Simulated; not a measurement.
# Molecular dynamics of Si3H8 (part 1 of 3)

The run: molecular dynamics of Si3H8. Method and program: RKS r2SCANh-D4/6-31G*.

It belongs to a series of runs on one base structure; here: dynamics from the start.

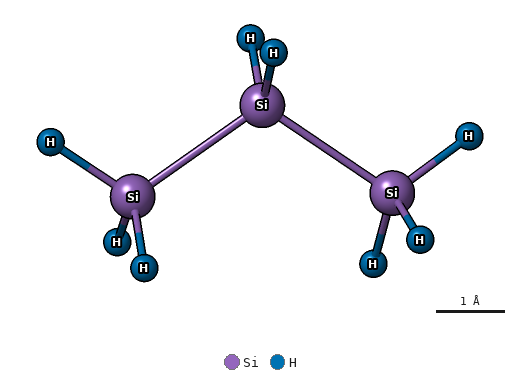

The starting structure (ball-and-stick view, seen on its broad side).

## Input
```yaml
crystal:
  periodic: [false, false, false]
  atoms:
    - { symbol: Si, position_ang: [-0.154839, 0.106309, -0.009607] }
    - { symbol: Si, position_ang: [0.123447, 0.013433, 2.309791] }
    - { symbol: H, position_ang: [-1.204238, -0.131463, 2.966655] }
    - { symbol: H, position_ang: [0.960531, -1.157683, 2.687861] }
    - { symbol: H, position_ang: [0.774877, 1.246629, 2.828308] }
    - { symbol: H, position_ang: [1.153706, 0.37779, -0.67126] }
    - { symbol: H, position_ang: [-1.067542, 1.237284, -0.344139] }
    - { symbol: Si, position_ang: [-1.044789, -1.896608, -0.829083] }
    - { symbol: H, position_ang: [-2.139639, -2.375298, 0.058362] }
    - { symbol: H, position_ang: [-1.594817, -1.724392, -2.200711] }
    - { symbol: H, position_ang: [0.010804, -2.944499, -0.870678] }
basis:
  gaussian: { orbitals: "6-31G*" }
hamiltonian:
  xc: r2scanh
  dispersion: d4
md:
  timestep: 0.5
  n_steps: 150
  ensemble: nvt_nose_hoover
  temperature: 100.0
  initial_velocities: maxwell_boltzmann
  seed: 78896
```

Launch command:
```bash
dft run input.yaml --threads 1 --pin off --max-ram 2048MiB --backend cpu --events-out ev --progress --plain --runs-dir out
```

## The program's output
```
Engine: dft, aarch64-unknown-linux-gnu
Functional definition: r2SCANh
  parameter a = 0.1
  parameter k0 = 0.174
  parameter k1 = 0.065
  parameter a1 = 4.9479
  exchange = (1 - a)*r2scan_x(k0 = k0, k1 = k1, a1 = a1) + a*exact_x
  correlation = r2scan_c
789 factors; integrals over basis functions are off by at most 7.0e-4 eV
mean field evaluation 1: about -23758.5069 eV, gradient 9.7e0 eV
mean field evaluation 2: about -23758.8655 eV, gradient 4.7e0 eV
mean field evaluation 4: about -23758.9493 eV, gradient 2.6e-1 eV
mean field evaluation 8: about -23758.9484 eV, gradient 1.9e-3 eV
mean field -23758.94835940 eV, -873.1252478142 hartree, gradient 3.5e-5 eV, S^2 0.000000; 0 other end points of the search recorded, 0 dependent functions left out
the calculation of the forces begins
reference -23758.94837132 eV, -873.1252482524 hartree; 25, 25 occupied and 48, 48 virtual orbitals, 789 factors
md step     0: t =     0.00 fs  T =   100.0 K  F+E_penalty+E_count = -23759.01160153 eV  E_kin = 0.116334 eV  conserved = -23758.89526753 eV  (20 SCF iters)
these checks for a lower state are left out or cut short: starts, cluster_reference, orbital_swaps, neighbouring_geometries, increment
789 factors; integrals over basis functions are off by at most 6.9e-4 eV
mean field evaluation 16: about -23758.9452 eV, gradient 5.9e-4 eV
mean field -23758.94524601 eV, -873.1251333992 hartree, gradient 7.7e-6 eV, S^2 0.000000; 0 other end points of the search recorded, 0 dependent functions left out
the calculation of the forces begins
reference -23758.94525793 eV, -873.1251338375 hartree; 25, 25 occupied and 48, 48 virtual orbitals, 789 factors
md step     1: t =     0.50 fs  T =    97.3 K  F+E_penalty+E_count = -23759.00849854 eV  E_kin = 0.113249 eV  conserved = -23758.89524965 eV  (21 SCF iters)
[... from here on the SCF iterations and repeated set-up lines of each step are left out, up to the last step ...]
md step     2: t =     1.00 fs  T =    89.9 K  F+E_penalty+E_count = -23758.99971097 eV  E_kin = 0.104547 eV  conserved = -23758.89516384 eV  (21 SCF iters)
md step     3: t =     1.50 fs  T =    78.8 K  F+E_penalty+E_count = -23758.98665337 eV  E_kin = 0.091633 eV  conserved = -23758.89502170 eV  (20 SCF iters)
md step     4: t =     2.00 fs  T =    66.0 K  F+E_penalty+E_count = -23758.97161389 eV  E_kin = 0.076767 eV  conserved = -23758.89484892 eV  (20 SCF iters)
md step     5: t =     2.50 fs  T =    53.9 K  F+E_penalty+E_count = -23758.95734456 eV  E_kin = 0.062668 eV  conserved = -23758.89468142 eV  (20 SCF iters)
md step     6: t =     3.00 fs  T =    44.7 K  F+E_penalty+E_count = -23758.94649570 eV  E_kin = 0.051947 eV  conserved = -23758.89455704 eV  (20 SCF iters)
md step     7: t =     3.50 fs  T =    40.0 K  F+E_penalty+E_count = -23758.94102509 eV  E_kin = 0.046531 eV  conserved = -23758.89450584 eV  (20 SCF iters)
md step     8: t =     4.00 fs  T =    40.6 K  F+E_penalty+E_count = -23758.94173934 eV  E_kin = 0.047217 eV  conserved = -23758.89453945 eV  (20 SCF iters)
md step     9: t =     4.50 fs  T =    46.0 K  F+E_penalty+E_count = -23758.94810884 eV  E_kin = 0.053484 eV  conserved = -23758.89464925 eV  (20 SCF iters)
md step    10: t =     5.00 fs  T =    54.7 K  F+E_penalty+E_count = -23758.95840565 eV  E_kin = 0.063633 eV  conserved = -23758.89480737 eV  (20 SCF iters)
md step    11: t =     5.50 fs  T =    64.6 K  F+E_penalty+E_count = -23758.97012775 eV  E_kin = 0.075199 eV  conserved = -23758.89497697 eV  (20 SCF iters)
md step    12: t =     6.00 fs  T =    73.5 K  F+E_penalty+E_count = -23758.98057538 eV  E_kin = 0.085519 eV  conserved = -23758.89512133 eV  (20 SCF iters)
md step    13: t =     6.50 fs  T =    79.3 K  F+E_penalty+E_count = -23758.98742510 eV  E_kin = 0.092297 eV  conserved = -23758.89521315 eV  (20 SCF iters)
md step    14: t =     7.00 fs  T =    80.8 K  F+E_penalty+E_count = -23758.98916335 eV  E_kin = 0.094032 eV  conserved = -23758.89523909 eV  (20 SCF iters)
md step    15: t =     7.50 fs  T =    77.6 K  F+E_penalty+E_count = -23758.98530535 eV  E_kin = 0.090235 eV  conserved = -23758.89520002 eV  (20 SCF iters)
md step    16: t =     8.00 fs  T =    70.0 K  F+E_penalty+E_count = -23758.97639173 eV  E_kin = 0.081435 eV  conserved = -23758.89510889 eV  (20 SCF iters)
md step    17: t =     8.50 fs  T =    59.3 K  F+E_penalty+E_count = -23758.96380187 eV  E_kin = 0.068990 eV  conserved = -23758.89498465 eV  (20 SCF iters)
md step    18: t =     9.00 fs  T =    47.1 K  F+E_penalty+E_count = -23758.94945837 eV  E_kin = 0.054800 eV  conserved = -23758.89484875 eV  (20 SCF iters)
md step    19: t =     9.50 fs  T =    35.2 K  F+E_penalty+E_count = -23758.93548831 eV  E_kin = 0.040972 eV  conserved = -23758.89472179 eV  (22 SCF iters)
md step    20: t =    10.00 fs  T =    25.4 K  F+E_penalty+E_count = -23758.92389585 eV  E_kin = 0.029494 eV  conserved = -23758.89462053 eV  (20 SCF iters)
md step    21: t =    10.50 fs  T =    18.9 K  F+E_penalty+E_count = -23758.91628617 eV  E_kin = 0.021957 eV  conserved = -23758.89455734 eV  (20 SCF iters)
md step    22: t =    11.00 fs  T =    16.6 K  F+E_penalty+E_count = -23758.91366121 eV  E_kin = 0.019358 eV  conserved = -23758.89454003 eV  (20 SCF iters)
md step    23: t =    11.50 fs  T =    18.9 K  F+E_penalty+E_count = -23758.91629711 eV  E_kin = 0.021973 eV  conserved = -23758.89457046 eV  (19 SCF iters)
md step    24: t =    12.00 fs  T =    25.2 K  F+E_penalty+E_count = -23758.92371109 eV  E_kin = 0.029326 eV  conserved = -23758.89464523 eV  (20 SCF iters)
md step    25: t =    12.50 fs  T =    34.6 K  F+E_penalty+E_count = -23758.93471625 eV  E_kin = 0.040240 eV  conserved = -23758.89475576 eV  (20 SCF iters)
md step    26: t =    13.00 fs  T =    45.5 K  F+E_penalty+E_count = -23758.94756396 eV  E_kin = 0.052982 eV  conserved = -23758.89488814 eV  (20 SCF iters)
md step    27: t =    13.50 fs  T =    56.3 K  F+E_penalty+E_count = -23758.96016978 eV  E_kin = 0.065488 eV  conserved = -23758.89502404 eV  (20 SCF iters)
md step    28: t =    14.00 fs  T =    65.0 K  F+E_penalty+E_count = -23758.97040895 eV  E_kin = 0.075654 eV  conserved = -23758.89514225 eV  (20 SCF iters)
md step    29: t =    14.50 fs  T =    70.2 K  F+E_penalty+E_count = -23758.97645473 eV  E_kin = 0.081672 eV  conserved = -23758.89522105 eV  (21 SCF iters)
md step    30: t =    15.00 fs  T =    70.8 K  F+E_penalty+E_count = -23758.97711786 eV  E_kin = 0.082368 eV  conserved = -23758.89524270 eV  (21 SCF iters)
md step    31: t =    15.50 fs  T =    66.6 K  F+E_penalty+E_count = -23758.97212386 eV  E_kin = 0.077474 eV  conserved = -23758.89519691 eV  (21 SCF iters)
md step    32: t =    16.00 fs  T =    58.3 K  F+E_penalty+E_count = -23758.96225968 eV  E_kin = 0.067771 eV  conserved = -23758.89508669 eV  (20 SCF iters)
md step    33: t =    16.50 fs  T =    47.3 K  F+E_penalty+E_count = -23758.94931763 eV  E_kin = 0.055030 eV  conserved = -23758.89492963 eV  (20 SCF iters)
md step    34: t =    17.00 fs  T =    35.9 K  F+E_penalty+E_count = -23758.93580963 eV  E_kin = 0.041731 eV  conserved = -23758.89475719 eV  (20 SCF iters)
md step    35: t =    17.50 fs  T =    26.3 K  F+E_penalty+E_count = -23758.92447515 eV  E_kin = 0.030575 eV  conserved = -23758.89460673 eV  (20 SCF iters)
md step    36: t =    18.00 fs  T =    20.5 K  F+E_penalty+E_count = -23758.91768775 eV  E_kin = 0.023902 eV  conserved = -23758.89451432 eV  (20 SCF iters)
md step    37: t =    18.50 fs  T =    19.9 K  F+E_penalty+E_count = -23758.91690133 eV  E_kin = 0.023148 eV  conserved = -23758.89450280 eV  (20 SCF iters)
md step    38: t =    19.00 fs  T =    24.5 K  F+E_penalty+E_count = -23758.92229927 eV  E_kin = 0.028497 eV  conserved = -23758.89457483 eV  (20 SCF iters)
md step    39: t =    19.50 fs  T =    33.4 K  F+E_penalty+E_count = -23758.93275101 eV  E_kin = 0.038842 eV  conserved = -23758.89471260 eV  (20 SCF iters)
md step    40: t =    20.00 fs  T =    44.7 K  F+E_penalty+E_count = -23758.94608670 eV  E_kin = 0.052052 eV  conserved = -23758.89488237 eV  (20 SCF iters)
md step    41: t =    20.50 fs  T =    56.3 K  F+E_penalty+E_count = -23758.95960922 eV  E_kin = 0.065469 eV  conserved = -23758.89504685 eV  (22 SCF iters)
md step    42: t =    21.00 fs  T =    65.8 K  F+E_penalty+E_count = -23758.97068622 eV  E_kin = 0.076493 eV  conserved = -23758.89517225 eV  (20 SCF iters)
md step    43: t =    21.50 fs  T =    71.4 K  F+E_penalty+E_count = -23758.97727783 eV  E_kin = 0.083103 eV  conserved = -23758.89523712 eV  (20 SCF iters)
md step    44: t =    22.00 fs  T =    72.4 K  F+E_penalty+E_count = -23758.97828218 eV  E_kin = 0.084198 eV  conserved = -23758.89523459 eV  (20 SCF iters)
md step    45: t =    22.50 fs  T =    68.5 K  F+E_penalty+E_count = -23758.97365542 eV  E_kin = 0.079723 eV  conserved = -23758.89517095 eV  (20 SCF iters)
md step    46: t =    23.00 fs  T =    60.7 K  F+E_penalty+E_count = -23758.96432283 eV  E_kin = 0.070580 eV  conserved = -23758.89506285 eV  (20 SCF iters)
md step    47: t =    23.50 fs  T =    50.2 K  F+E_penalty+E_count = -23758.95193525 eV  E_kin = 0.058397 eV  conserved = -23758.89493043 eV  (20 SCF iters)
md step    48: t =    24.00 fs  T =    38.9 K  F+E_penalty+E_count = -23758.93855022 eV  E_kin = 0.045206 eV  conserved = -23758.89479513 eV  (20 SCF iters)
md step    49: t =    24.50 fs  T =    28.5 K  F+E_penalty+E_count = -23758.92629248 eV  E_kin = 0.033113 eV  conserved = -23758.89467610 eV  (20 SCF iters)
md step    50: t =    25.00 fs  T =    20.6 K  F+E_penalty+E_count = -23758.91704392 eV  E_kin = 0.023986 eV  conserved = -23758.89458865 eV  (20 SCF iters)
md step    51: t =    25.50 fs  T =    16.5 K  F+E_penalty+E_count = -23758.91219330 eV  E_kin = 0.019207 eV  conserved = -23758.89454346 eV  (20 SCF iters)
md step    52: t =    26.00 fs  T =    16.8 K  F+E_penalty+E_count = -23758.91246254 eV  E_kin = 0.019499 eV  conserved = -23758.89454555 eV  (19 SCF iters)
md step    53: t =    26.50 fs  T =    21.3 K  F+E_penalty+E_count = -23758.91782024 eV  E_kin = 0.024837 eV  conserved = -23758.89459506 eV  (21 SCF iters)
md step    54: t =    27.00 fs  T =    29.6 K  F+E_penalty+E_count = -23758.92748187 eV  E_kin = 0.034448 eV  conserved = -23758.89468637 eV  (20 SCF iters)
md step    55: t =    27.50 fs  T =    40.3 K  F+E_penalty+E_count = -23758.94000100 eV  E_kin = 0.046903 eV  conserved = -23758.89480852 eV  (20 SCF iters)
md step    56: t =    28.00 fs  T =    51.8 K  F+E_penalty+E_count = -23758.95344788 eV  E_kin = 0.060290 eV  conserved = -23758.89494552 eV  (20 SCF iters)
md step    57: t =    28.50 fs  T =    62.3 K  F+E_penalty+E_count = -23758.96566849 eV  E_kin = 0.072476 eV  conserved = -23758.89507739 eV  (20 SCF iters)
md step    58: t =    29.00 fs  T =    70.0 K  F+E_penalty+E_count = -23758.97460534 eV  E_kin = 0.081422 eV  conserved = -23758.89518204 eV  (20 SCF iters)
md step    59: t =    29.50 fs  T =    73.5 K  F+E_penalty+E_count = -23758.97864671 eV  E_kin = 0.085532 eV  conserved = -23758.89523890 eV  (21 SCF iters)
md step    60: t =    30.00 fs  T =    72.2 K  F+E_penalty+E_count = -23758.97695185 eV  E_kin = 0.083973 eV  conserved = -23758.89523218 eV  (21 SCF iters)
md step    61: t =    30.50 fs  T =    66.1 K  F+E_penalty+E_count = -23758.96968862 eV  E_kin = 0.076909 eV  conserved = -23758.89515674 eV  (21 SCF iters)
md step    62: t =    31.00 fs  T =    56.4 K  F+E_penalty+E_count = -23758.95810407 eV  E_kin = 0.065570 eV  conserved = -23758.89502154 eV  (20 SCF iters)
md step    63: t =    31.50 fs  T =    44.8 K  F+E_penalty+E_count = -23758.94437243 eV  E_kin = 0.052102 eV  conserved = -23758.89485068 eV  (23 SCF iters)
md step    64: t =    32.00 fs  T =    33.7 K  F+E_penalty+E_count = -23758.93121158 eV  E_kin = 0.039185 eV  conserved = -23758.89468007 eV  (20 SCF iters)
md step    65: t =    32.50 fs  T =    25.3 K  F+E_penalty+E_count = -23758.92132473 eV  E_kin = 0.029487 eV  conserved = -23758.89454791 eV  (20 SCF iters)
md step    66: t =    33.00 fs  T =    21.5 K  F+E_penalty+E_count = -23758.91679732 eV  E_kin = 0.025067 eV  conserved = -23758.89448645 eV  (20 SCF iters)
md step    67: t =    33.50 fs  T =    23.1 K  F+E_penalty+E_count = -23758.91860330 eV  E_kin = 0.026893 eV  conserved = -23758.89451077 eV  (19 SCF iters)
md step    68: t =    34.00 fs  T =    29.8 K  F+E_penalty+E_count = -23758.92636975 eV  E_kin = 0.034611 eV  conserved = -23758.89461402 eV  (20 SCF iters)
md step    69: t =    34.50 fs  T =    40.1 K  F+E_penalty+E_count = -23758.93847147 eV  E_kin = 0.046628 eV  conserved = -23758.89477104 eV  (20 SCF iters)
md step    70: t =    35.00 fs  T =    52.0 K  F+E_penalty+E_count = -23758.95242076 eV  E_kin = 0.060501 eV  conserved = -23758.89494573 eV  (20 SCF iters)
md step    71: t =    35.50 fs  T =    63.2 K  F+E_penalty+E_count = -23758.96543544 eV  E_kin = 0.073487 eV  conserved = -23758.89509971 eV  (20 SCF iters)
md step    72: t =    36.00 fs  T =    71.5 K  F+E_penalty+E_count = -23758.97503124 eV  E_kin = 0.083126 eV  conserved = -23758.89520365 eV  (20 SCF iters)
md step    73: t =    36.50 fs  T =    75.4 K  F+E_penalty+E_count = -23758.97948919 eV  E_kin = 0.087708 eV  conserved = -23758.89524166 eV  (20 SCF iters)
md step    74: t =    37.00 fs  T =    74.4 K  F+E_penalty+E_count = -23758.97811615 eV  E_kin = 0.086530 eV  conserved = -23758.89521275 eV  (20 SCF iters)
md step    75: t =    37.50 fs  T =    68.7 K  F+E_penalty+E_count = -23758.97127652 eV  E_kin = 0.079936 eV  conserved = -23758.89512790 eV  (20 SCF iters)
md step    76: t =    38.00 fs  T =    59.4 K  F+E_penalty+E_count = -23758.96023332 eV  E_kin = 0.069160 eV  conserved = -23758.89500544 eV  (20 SCF iters)
md step    77: t =    38.50 fs  T =    48.2 K  F+E_penalty+E_count = -23758.94686631 eV  E_kin = 0.056055 eV  conserved = -23758.89486688 eV  (20 SCF iters)
md step    78: t =    39.00 fs  T =    36.8 K  F+E_penalty+E_count = -23758.93333464 eV  E_kin = 0.042756 eV  conserved = -23758.89473312 eV  (20 SCF iters)
md step    79: t =    39.50 fs  T =    26.9 K  F+E_penalty+E_count = -23758.92174176 eV  E_kin = 0.031349 eV  conserved = -23758.89462274 eV  (20 SCF iters)
md step    80: t =    40.00 fs  T =    20.3 K  F+E_penalty+E_count = -23758.91384043 eV  E_kin = 0.023578 eV  conserved = -23758.89454884 eV  (21 SCF iters)
md step    81: t =    40.50 fs  T =    17.7 K  F+E_penalty+E_count = -23758.91080961 eV  E_kin = 0.020623 eV  conserved = -23758.89452018 eV  (21 SCF iters)
md step    82: t =    41.00 fs  T =    19.7 K  F+E_penalty+E_count = -23758.91311025 eV  E_kin = 0.022951 eV  conserved = -23758.89454023 eV  (19 SCF iters)
md step    83: t =    41.50 fs  T =    26.0 K  F+E_penalty+E_count = -23758.92042875 eV  E_kin = 0.030261 eV  conserved = -23758.89460678 eV  (20 SCF iters)
md step    84: t =    42.00 fs  T =    35.7 K  F+E_penalty+E_count = -23758.93171104 eV  E_kin = 0.041518 eV  conserved = -23758.89471241 eV  (20 SCF iters)
md step    85: t =    42.50 fs  T =    47.3 K  F+E_penalty+E_count = -23758.94528600 eV  E_kin = 0.055071 eV  conserved = -23758.89484415 eV  (20 SCF iters)
md step    86: t =    43.00 fs  T =    59.2 K  F+E_penalty+E_count = -23758.95907670 eV  E_kin = 0.068865 eV  conserved = -23758.89498393 eV  (23 SCF iters)
md step    87: t =    43.50 fs  T =    69.4 K  F+E_penalty+E_count = -23758.97088915 eV  E_kin = 0.080725 eV  conserved = -23758.89511033 eV  (21 SCF iters)
md step    88: t =    44.00 fs  T =    76.2 K  F+E_penalty+E_count = -23758.97875447 eV  E_kin = 0.088699 eV  conserved = -23758.89520110 eV  (21 SCF iters)
md step    89: t =    44.50 fs  T =    78.6 K  F+E_penalty+E_count = -23758.98128368 eV  E_kin = 0.091406 eV  conserved = -23758.89523619 eV  (21 SCF iters)
md step    90: t =    45.00 fs  T =    75.9 K  F+E_penalty+E_count = -23758.97797866 eV  E_kin = 0.088348 eV  conserved = -23758.89520287 eV  (21 SCF iters)
```

Run time: the r2SCANh-D4/6-31G* dynamics run behind this (11 atoms in its input) took 15 min of wall time on one thread of Arm Neoverse V1, with a peak memory of 0.16 GiB. The host was shared, and the program was a development build.
